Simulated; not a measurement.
# Simulated STM of In2SSe, 2 layers, AA', part 3 of 3

Aim: Tersoff-Hamann images and vacuum spectra of In2SSe, 2 layers, AA'.

Plane-wave DFT, LDA, built-in PAW (the session's first sound run).

So far. Step 2 (Relaxation): The lattice constant a goes from 4.017 to 3.885 Å. Step 3 (Band densities for the images): Over the biases and setpoints the corrugation runs from 0.043 to 0.83 Å.

### Step 5. The same run with other settings: accuracy = "high"

Level of this step: plane-wave DFT, LDA, built-in PAW; Tersoff-Hamann images.

Another changed input: it repeats the earlier run that gave the images with accuracy to high; its output block differs too.

Contents of input.yaml:

```yaml
crystal:
  lattice:
    - [3.8854390764, 0.0, 0.0]
    - [-1.9427195382, 3.3648889451, 0.0]
    - [0.0, 0.0, 30.2871057694]
  atoms:
    - { symbol: Se, position: [0.3333333333, 0.6666666667, 0.2806474829] }
    - { symbol: In, position: [0.0, 0.0, 0.3240127124] }
    - { symbol: In, position: [0.0, 0.0, 0.4145557033] }
    - { symbol: S, position: [0.3333333333, 0.6666666667, 0.452097717] }
    - { symbol: Se, position: [0.0, 0.0, 0.5479743433] }
    - { symbol: In, position: [0.3333333333, 0.6666666667, 0.5913680886] }
    - { symbol: In, position: [0.3333333333, 0.6666666667, 0.6819135671] }
    - { symbol: S, position: [0.0, 0.0, 0.7193525171] }
kpoints:
  mp_grid: { grid: [18, 18, 1] }
hamiltonian:
  xc: lda
scf:
  occupations: { method: fermi_dirac, width: 0.05 }
  convergence: { dr2_threshold: 1.0e-09 }
  n_extra_bands: 15
efield:
  axis: 3
  dipole_correction: true
  ramp_position: 0.97
  ramp_width: 0.06
output:
  band_densities: [{ e_range: [-2.0, 0] }, { e_range: [0, 2.0] }]
  write_potential: true
  write_density: true
  volumetric_format: npy
accuracy: high
```

Started as:

```sh
> dft run input.yaml --threads 2 --pin off --max-ram 3072MiB --backend cpu --events-out ev --progress --plain --runs-dir out
```

Numbers of over 12 decimals in the logs are rounded to 6 here.

The log of the run:

```text
[...]
Crystal: 8 atoms, lattice volume = 395.976 Å³
Basis set: ecut = 420 eV, 7829 PW (Γ)
Bands: 63, of which v1, the nominal top of the filled ones, is band 48 counted from 1 (47 counted from 0)
Symmetry: 6 space group operations
[...]
k-points: 37 of 324 (time reversal used)
[...]
SCF iter   1: F=—  HF=-34338.091377 eV  |F-HF|=—  |Δ(HF+E_count)|=         —  Δρ=5.92e-3  dr2=2.51e-1  ethr=1.77e-3  p=0.020 e·Å  D=9.01e-3 V/Å  ΔV_dip=-0.27 eV  dr2_dipole=2.09e-2  V_vac-E_F(+/−)=5.33/5.60 eV  ⟨swp⟩=7.3  Hψ=10816  notcnv=0  defer=116
[...]
SCF iter  11: F=-34338.037319 eV  HF=-34338.037319 eV  |F-HF|=1.38e-10  |Δ(HF+E_count)|=  7.57e-10  Δρ=3.28e-7  dr2=3.48e-10  ethr=1.04e-12  p=-0.024 e·Å  D=-1.10e-2 V/Å  ΔV_dip=0.33 eV  dr2_dipole=6.05e-14  V_vac-E_F(+/−)=5.51/5.18 eV  ⟨swp⟩=13.9  Hψ=10245  notcnv=0
SCF 1 converged in 11 iterations: F = -34338.037319 eV  dr2 = 3.48e-10
[...]
SCF converged after 11 iterations
Free energy (F): -34338.037319 eV
[...]
Internal energy: -34338.037319 eV  (E = F + TS)
E sigma→0 (E₀):  -34338.037319 eV
Entropy (-TS):   -0.000000 eV (-0.000 meV/atom)
Fermi energy:    1.484859 eV
Dipole field:    D = -0.011043 V/Å  (p = -0.024165 e·Å, saw-weighted, corrected)
Work function:   Φ+ = 5.5098 eV   Φ− = 5.1753 eV
[...]
--- Band table (eV; the first three rows and the last of 37) ---
  k-point 0: bands = [... 44 lower, 0.2700, 0.3875, 0.3875, 0.7382, 1.9871, 2.6780, 3.4562, 3.6855, ... 11 higher]
  k-point 1: bands = [... 44 lower, 0.2269, 0.2719, 0.3460, 0.7836, 2.1962, 2.8027, 3.6486, 3.8727, ... 11 higher]
  k-point 2: bands = [... 44 lower, 0.1073, 0.2307, 0.2414, 0.8153, 2.6214, 3.0790, 4.0589, 4.2683, ... 11 higher]
  k-point 36: bands = [... 44 lower, -1.0328, -1.0093, -0.4863, -0.4258, 2.8304, 3.1897, 3.8252, 3.9619, ... 11 higher]
--- Band densities, each state counted as filled ---
  window                                       electrons  max residual (eV)  cut levels
  e_range: [-2, 0]                              4.944444             3.8e-6           0
  e_range: [0, 2]                               4.302469             4.2e-4           0
```

The job ended after 2.2 min (2 threads of Arm Neoverse N1, shared host; peak memory 1.3 GiB; 4.3 min of CPU time).

This step gave:

| Quantity | Value |
| --- | --- |
| decay constant at +2 V | 1.104 Å⁻¹ |

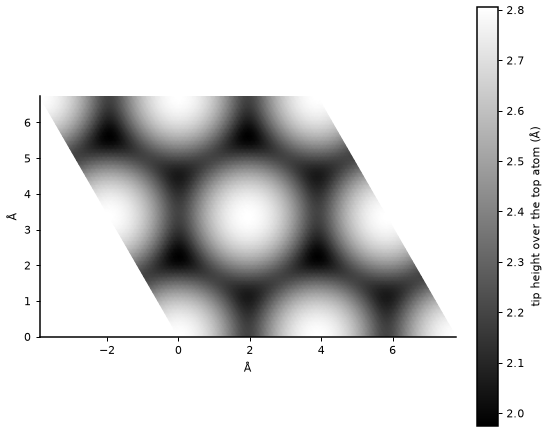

Tip height over the top atom over a1 and a2. Constant current at the density 2.795e-04 e/Å^3, sample bias -2 V. The cell is repeated, with its origin at the lower left corner.

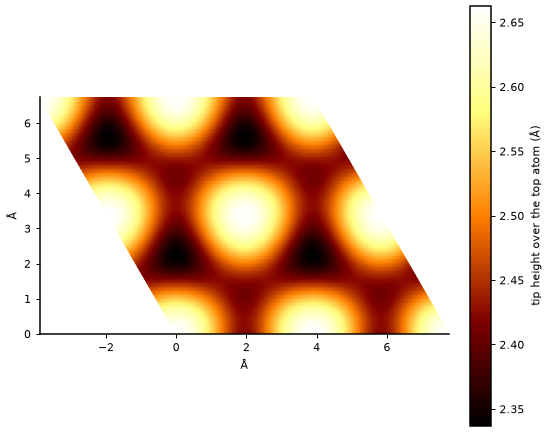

Tip height over the top atom over a1 and a2. Constant current at the density 3.914e-04 e/Å^3, sample bias +2 V. The cell is repeated, with its origin at the lower left corner.

```csv
quantity,this run,earlier run,difference
dipole along the normal (e·Å),-0.02416,-0.02416,-1.3e-6
decay constant at -2 V (Å⁻¹),1.360,1.360,-5.4e-4
"corrugation at -2 V, setpoint from 2.5 Å (Å)",0.8334,0.8334,3.9e-5
decay constant at +2 V (Å⁻¹),1.104,1.105,-4.3e-4
"corrugation at +2 V, setpoint from 2.5 Å (Å)",0.3280,0.3280,2.9e-5
```

Nothing in the table moves by 0.01 in its unit (for the dipole 0.5 % and 5e-5 e·Å).

### Step 6. Outcome

```
filled states, sample bias -0.8 V, setpoint the mean density at 2.5 Å : corrugation 0.60 Å, highest over S
filled states, sample bias -0.8 V, setpoint the mean density at 4 Å   : corrugation 0.15 Å, highest over S
filled states, sample bias -2 V, setpoint the mean density at 2.5 Å   : corrugation 0.83 Å, highest over S
filled states, sample bias -2 V, setpoint the mean density at 4 Å     : corrugation 0.28 Å, highest over S
filled states, sample bias -3 V, setpoint the mean density at 2.5 Å   : corrugation 0.78 Å, highest over S
filled states, sample bias -3 V, setpoint the mean density at 4 Å     : corrugation 0.30 Å, highest over S
empty states, sample bias +0.8 V, setpoint the mean density at 2.5 Å  : corrugation 0.19 Å, highest over S
empty states, sample bias +0.8 V, setpoint the mean density at 4 Å    : corrugation 0.043 Å, highest over S
empty states, sample bias +2 V, setpoint the mean density at 2.5 Å    : corrugation 0.33 Å, highest over S
empty states, sample bias +2 V, setpoint the mean density at 4 Å      : corrugation 0.14 Å, highest over S
empty states, sample bias +3 V, setpoint the mean density at 2.5 Å    : corrugation 0.26 Å, highest over S
empty states, sample bias +3 V, setpoint the mean density at 4 Å      : corrugation 0.081 Å, highest over S
```

**Reading.** The bright spots lie over S in the filled states and over S in the empty states, with corrugations from 0.043 to 0.83 Å. Between 3 and 5 Å the density falls as exp(−2κz) with κ from 1.08 to 1.44 Å⁻¹, so the current drops by a factor of 8.6 to 18 per ångström. Biases count from the Fermi level of the run, which lies in the gap, so windows that don't reach a band edge give no image. The Tersoff-Hamann model takes an s-wave tip and leaves out forces between tip and sample. Images nearer than 3 Å are at the edge of what it can describe. Spin-orbit coupling is left out, which matters for the bands of elements this heavy.

[Logs are printed without paths, hosts, clocks, repeated set-up lines and the standing remarks that a program may print on its own settings, such as how far it seeks lower states.]

[Hosts, paths, dates, database ids (printed as entryN), source tags and the programs' standing remarks are cut or masked in the printed files.]
